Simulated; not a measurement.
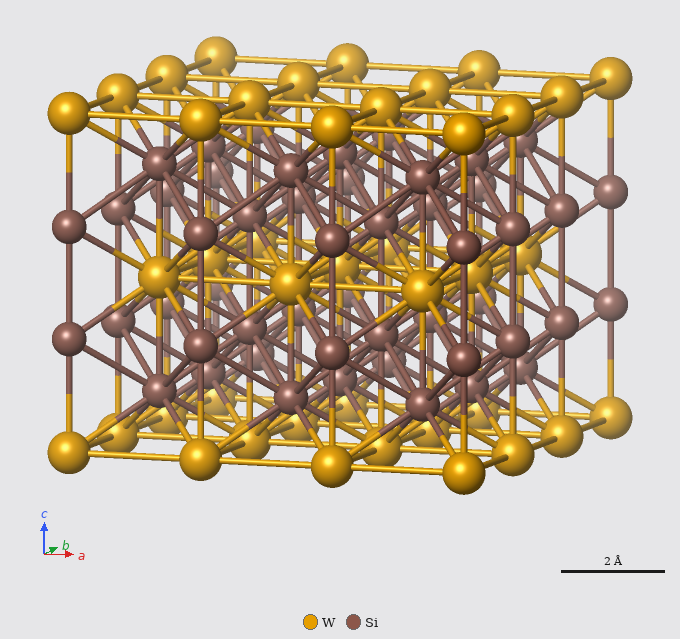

*The input geometry (ball-and-stick view of the cell 2 times as large as that of the calculation, set on its symmetry axes, repeated 3 × 3 × 1, seen slightly off an axis). An atom can appear more than once, as a periodic image.*

## WSi2: geometry relaxation

System: WSi2 (I4/mmm, 3 atoms in the cell).
Method: DFT, PBEsol, plane waves, norm-conserving potentials, spin-orbit coupling.

**Input file**
```yaml
crystal:
  lattice:
    - [-1.3653952543, 1.3653952543, 3.3323430821]
    - [1.3653952543, -1.3653952543, 3.3323430821]
    - [1.3653952543, 1.3653952543, -3.3323430821]
  atoms:
    - { symbol: W, position: [0.0, 0.0, 0.0] }
    - { symbol: Si, position: [0.3345115677, 0.3345115677, 0.0] }
    - { symbol: Si, position: [-0.3345115677, -0.3345115677, 0.0] }
kpoints:
  mp_grid: { grid: [15, 15, 15] }
scf:
  occupations: { method: fermi_dirac, width: 0.05 }
  max_iter: 80
hamiltonian:
  xc: pbesol
  pseudopotentials: { kind: nc }
output:
  forces: true
  stress: true
relax:
  f_tol: 0.005
  max_steps: 30
  cell: { stress_tol: 0.32, fix: [volume] }
magnetization:
  spin_polarized: true
  spin_orbit: true
```

Machine: 1 thread of Intel Xeon @ 2.50GHz (Skylake/Cascade Lake), 189 GiB of memory available, shared host.

Launch command:
```bash
dft run input.yaml --threads 1 --pin off --max-ram 3072MiB --backend cpu --events-out ev --progress --plain --runs-dir out
```

**The program's output**
```
Error: 2 input errors — fix all and re-run
  1. inconsistent input (magnetization.spin_orbit, magnetization.noncollinear): true requires noncollinear: true — spin–orbit coupling acts on 2-spinor wavefunctions; set both flags
  2. inconsistent input (magnetization.spin_orbit, hamiltonian.pseudopotentials.kind): true requires a fully-relativistic hamiltonian.pseudopotentials.kind (nc_fr or paw_fr), or kind: all_electron without datasets and paw, which then solves Dirac's equation on LAPW. paw_fr resolves this project's PAW files (source: dft) by j as it reads them
```

**Outcome**

| quantity | value |
| --- | --- |
| outcome | refused by the program |
| space group (tolerance 0.01 Å) | I4/mmm (139) |

**Diagnosis**

A setting was made wrong on purpose: spin-orbit coupling on scalar files (`magnetization` and `hamiltonian.pseudopotentials`). The program refused the input: “2 input errors — fix all and re-run 1. inconsistent input (magnetization.spin_orbit, magnetization.noncollinear): true requires noncollinear: true — spin–orbit coupling acts on 2-spinor wavefunctions; set both flags 2 …”

Cost: the run behind this (3 atoms in its input) lasted 0.07 s of wall time on one thread of Intel Xeon at 2.5 GHz (Skylake/Cascade Lake). The machine was shared, so the time is rough. The program was a development build.
